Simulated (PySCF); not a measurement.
# GaCl (SMILES [Cl][Ga]) at revPBE/cc-pVTZ

What is the energy change on altering one bond length of GaCl at revPBE/cc-pVTZ? The job is set up through a Python script.

The results are computed with PySCF 2.14.0.

**1. The system as given**

The species is GaCl (2 atoms), meant as a singlet with charge 0. As SMILES, `[Cl][Ga]`. Geometry: relaxed at PBE0-D4/def2-TZVP.

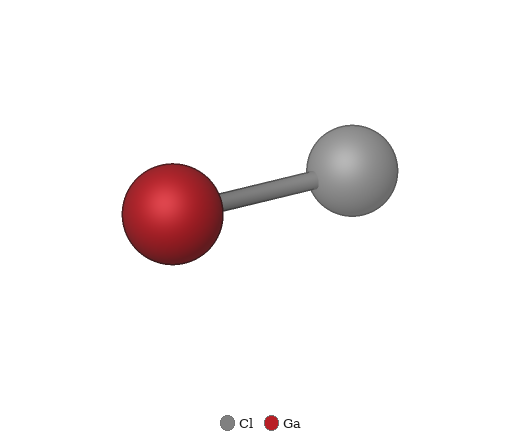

Viewed from a chosen angle; chlorine grey, gallium red.

**2. A single-point energy at revPBE/cc-pVTZ**

File input.py:

```python
# ClGa
from pyscf import gto, dft

molecule = gto.M(
    atom='Cl -0.000000 0.000000 -0.023560; Ga 0.000000 -0.000000 2.192160',
    spin=0,
    max_memory=1860,
    basis='cc-pvtz',
    verbose=4,
)

calc0 = dft.RKS(molecule)
calc0.xc = 'revpbe'
calc0.conv_tol = 1e-10
calc0.grids.level = 5
calc0.kernel()
if not calc0.converged:
    calc0 = calc0.newton().run(calc0.mo_coeff, calc0.mo_occ)

e_tot = calc0.e_tot
print('E(%s) = %.9f' % ('REVPBE', e_tot))
```

Launch:

```console
OMP_NUM_THREADS=1 python input.py
```

Log:

```text
PySCF version 2.14.0

[INPUT] num. atoms = 2
[INPUT] num. electrons = 48
[INPUT] charge = 0
[INPUT] spin (= nelec alpha-beta = 2S) = 0
[INPUT] symmetry False subgroup None
[INPUT] Mole.unit = angstrom
[INPUT] Symbol           X                Y                Z      unit          X                Y                Z       unit  Magmom
[INPUT]  1 Cl     0.000000000000   0.000000000000  -0.023560000000 AA    0.000000000000   0.000000000000  -0.044521947495 Bohr   0.0
[INPUT]  2 Ga     0.000000000000   0.000000000000   2.192160000000 AA    0.000000000000   0.000000000000   4.142582021227 Bohr   0.0

nuclear repulsion = 125.862649682649
number of shells = 19
number of NR pGTOs = 170
number of NR cGTOs = 77
basis = cc-pvtz
ecp = {}

[... 55 lines left out ...]
converged SCF energy = -2384.95244337935
E(REVPBE) = -2384.952443379
```

Wall time 6.9 s (1 thread of Arm Neoverse V1, shared host); peak memory 0.36 GiB.

**3. The distorted shape, same level**

File job.py:

```python
from pyscf import gto, dft

molecule = gto.Mole()
molecule.atom = [
    ('Cl', (-0.000000, 0.000000, -1.796140)),
    ('Ga', (0.000000, -0.000000, 2.192160)),
]
molecule.charge = 0
molecule.verbose = 4
molecule.basis = 'cc-pvtz'
molecule.spin = 0
molecule.max_memory = 1860
molecule.build()

mf = dft.RKS(molecule, xc='revpbe')
mf.grids.level = 5
mf.conv_tol = 1e-10
mf.kernel()
if not mf.converged:
    mf = mf.newton().run(mf.mo_coeff, mf.mo_occ)

energy = mf.e_tot
print('E(%s) = %.9f' % ('REVPBE', energy))
```

Launch:

```console
OMP_NUM_THREADS=1 python job.py
```

Log:

```text
PySCF version 2.14.0

[INPUT] num. atoms = 2
[INPUT] num. electrons = 48
[INPUT] charge = 0
[INPUT] spin (= nelec alpha-beta = 2S) = 0
[INPUT] symmetry False subgroup None
[INPUT] Mole.unit = angstrom
[INPUT] Symbol           X                Y                Z      unit          X                Y                Z       unit  Magmom
[INPUT]  1 Cl     0.000000000000   0.000000000000  -1.796140000000 AA    0.000000000000   0.000000000000  -3.394212681376 Bohr   0.0
[INPUT]  2 Ga     0.000000000000   0.000000000000   2.192160000000 AA    0.000000000000   0.000000000000   4.142582021227 Bohr   0.0

nuclear repulsion = 69.9236241393175
number of shells = 19
number of NR pGTOs = 170
number of NR cGTOs = 77
basis = cc-pvtz
ecp = {}

[... 75 lines left out ...]
converged SCF energy = -2384.8538462101
E(REVPBE) = -2384.853846210
```

It took 11 s on 1 thread of Arm Neoverse V1, shared host; peak memory 0.36 GiB.

**4. Outcome**

Level: revPBE/cc-pVTZ.

| quantity | value |
| --- | --- |
| first shape: total energy | -2384.95244 Eh |
| first shape: dipole moment | 2.16 D |
| first shape: HOMO energy | -6.44 eV |
| first shape: LUMO energy | -2.33 eV |
| first shape: HOMO–LUMO gap | 4.11 eV |
| distorted shape: total energy | -2384.85385 Eh |
| distorted shape: dipole moment | 10.74 D |
| distorted shape: HOMO energy | -4.76 eV |
| distorted shape: LUMO energy | -4.20 eV |
| distorted shape: HOMO–LUMO gap | 0.56 eV |
| energy change with the Cl1–Ga2 bond stretched from 2.216 to 3.988 Å | 2.683 eV |

What this shows: With the Cl1–Ga2 bond stretched from 2.216 to 3.988 Å the energy rises by 2.68 eV (62 kcal/mol). The first shape isn't relaxed at this level, so the change isn't measured from a minimum.
